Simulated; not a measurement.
# C$_{2}$H$_{2}$FNO: what the fields show

The calculation's input:

```
crystal:
  periodic: [false, false, false]
  atoms:
    - { symbol: "N", position_ang: [-1.3164, -0.3986, 0.3393] }
    - { symbol: C, position_ang: [-0.1377, 0.0351, 0.3538] }
    - { symbol: F, position_ang: [0.3322, 0.4674, 1.5035] }
    - { symbol: C, position_ang: [0.7923, 0.0271, -0.8829] }
    - { symbol: O, position_ang: [1.8823, 0.3805, -0.8633] }
    - { symbol: H, position_ang: [-1.7272, -0.2279, 1.2821] }
    - { symbol: H, position_ang: [0.2357, -0.3516, -1.7782] }
basis:
  gaussian: { orbitals: def2-SVP }
hamiltonian:
  xc: b3lyp
  dispersion: d4
relax:
  f_tol: 0.02
  max_steps: 40
scf:
  lower_state_search: "off"
output:
  orbitals: {}
```

Launched as:

```sh
dft run input.yaml --threads 1 --pin off --max-ram 2048MiB --backend cpu --events-out ev --progress --plain --runs-dir out
```

The fields are those of the relaxed geometry.

All numbers below come from RKS B3LYP-D4/def2-SVP.

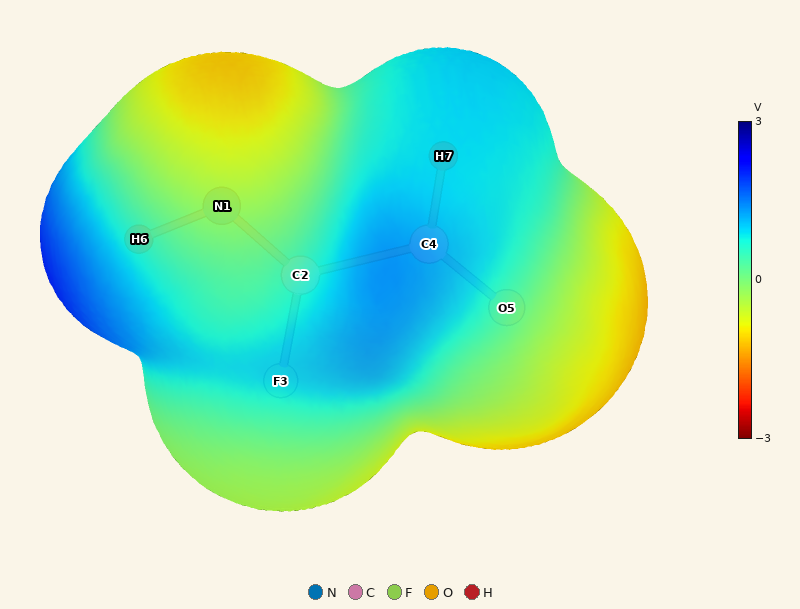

Figure 1. The molecular electrostatic potential painted on the density surface at 0.002 e/bohr³, seen at a tilt; red is negative and blue positive.

> Where is the surface potential most negative and most positive?

The most negative region (about −1.3 V) lies over O5, the most positive (about +2.0 V) over H6. O5 is a likely acceptor of a hydrogen bond.

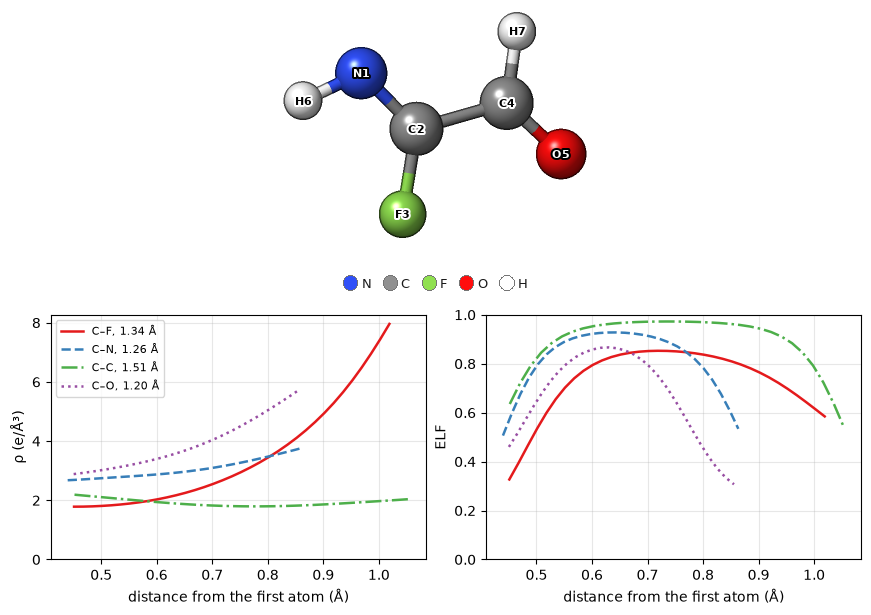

Figure 2. Electron density and electron localisation function along straight lines between neighbouring atoms. The curves leave out the atomic cores. The structure is drawn too.

> Compare the contacts.

C–F (1.34 Å): ρ is about 2.3 e/Å³ halfway; the ELF peaks at about 0.85 between the atoms; a shared but strongly polarised pair.
C–N (1.26 Å): ρ at the midpoint is about 2.9 e/Å³; the ELF peaks at about 0.95 between the atoms: a short, multiple covalent bond.
C–C (1.51 Å): ρ is about 1.8 e/Å³ halfway; the ELF peaks at about 1 between the atoms, as expected for a shared electron pair.
C–O (1.20 Å): ρ at the midpoint is about 3.4 e/Å³; the ELF peaks at about 0.85 between the atoms: a short, multiple covalent bond.

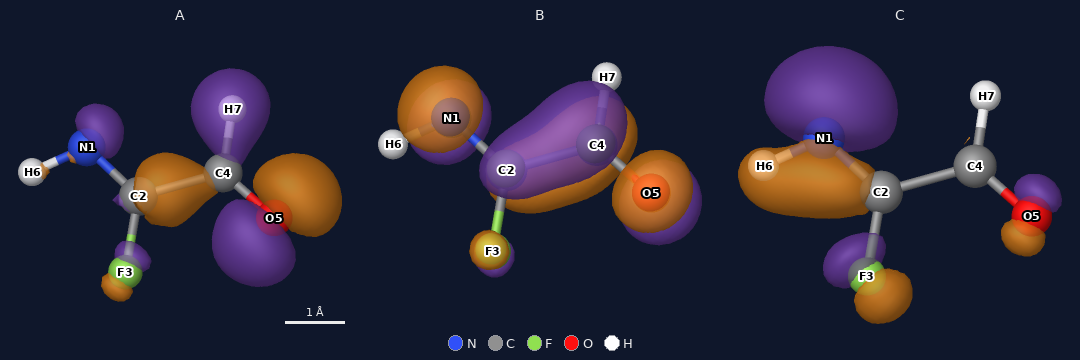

Figure 3. Three frontier orbitals at ±0.15 Å⁻³ᐟ² (orange and purple are the two phases), in no order.

> Order the three orbitals by energy and name them.

C is the HOMO−1 (−9.03 eV). It lies mainly on N1 (about 70 %), C2 (about 10 %) and F3 (about 10 %); it is symmetric in the molecular plane (an in-plane orbital: σ, lone-pair or in-plane π type); largely a lone pair of N1. A is the HOMO (−7.92 eV). By Hirshfeld shares it lies mainly on O5 (about 60 %), C4 (about 15 %), C2 (about 10 %) and H7 (about 10 %); it is symmetric in the molecular plane (an in-plane orbital: σ, lone-pair or in-plane π type). B is the LUMO (−2.62 eV). It lies mainly on C4 (about 30 %), O5 (about 25 %), N1 (about 20 %) and C2 (about 15 %); it changes sign across the molecular plane (π type); π-bonding across C2–C4; π-antibonding (a node) across N1–C2 and C4–O5.

> What is the HOMO–LUMO gap?

5.30 eV between the orbital energies.

The B3LYP-D4/def2-SVP relaxation behind this (7 atoms in its input) needed 19 s of wall time on one thread (processor not recorded). The program was a development build.
